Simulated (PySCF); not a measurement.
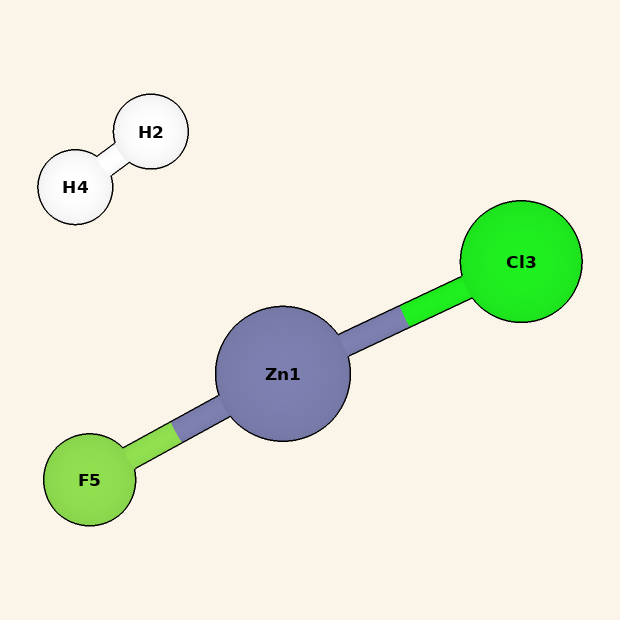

Atoms carry their numbers in the input. The geometry was computed by an optimisation with PBE0-D4/def2-TZVP. No frequency run is at hand to confirm it as a minimum.

### What is the geometry at Zn1?

Zn1 has 2 neighbours (Cl3 at 2.08, F5 at 1.75 Å); the arrangement is linear.

Time and hardware: the PBE0-D4/def2-TZVP run behind this (5 atoms in its input) took 2.2 min on 4 threads of Arm Neoverse V2. The host was shared with other jobs, which can slow a run.
